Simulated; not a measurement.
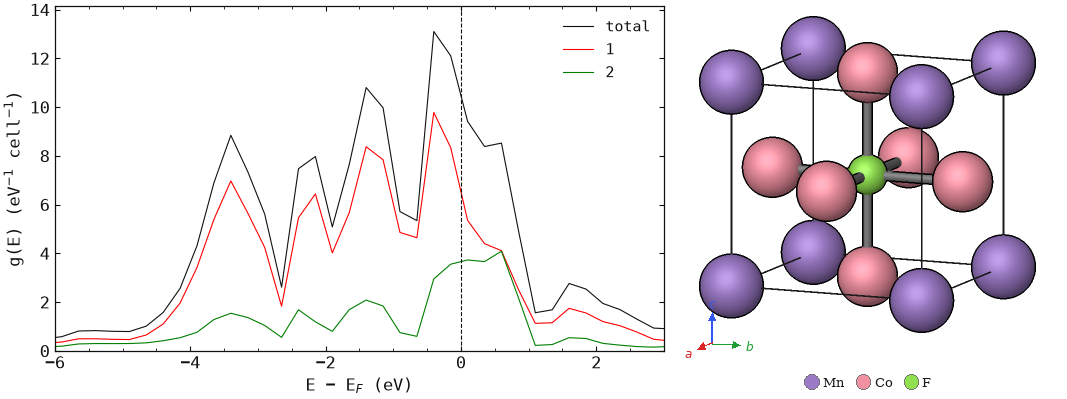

Density of states, beside the structure. Energies are counted from the Fermi level. The partial curves are projected on Löwdin-orthogonalised atomic shells.

Calculation on MnCo₃F, space group Pm-3m (No. 221), 5 atoms in the cell, a structure borrowed from another compound.

DFT with r2SCAN, PAW plane waves, no spin polarisation, 9×9×9 k mesh, 500 eV cutoff.

**The numbered curves are projections. Which is which? The candidates: Co, Mn.**

1 is Co; 2 is Mn.

**Metal or insulator, and how many states lie at the Fermi level?**

It is a metal. The density of states at the Fermi level is about 11 per eV and cell (mean within 0.25 eV), or 2.2 per atom.

The run has no spin polarisation, so a magnetic state may lie lower. The structure was built from a prototype or by substitution, so it need not be a known phase. The cell is at 16 GPa in this functional.

Cost: the run behind this (5 atoms in its input) took 33 s on one thread (processor not recorded). The program was a development build.
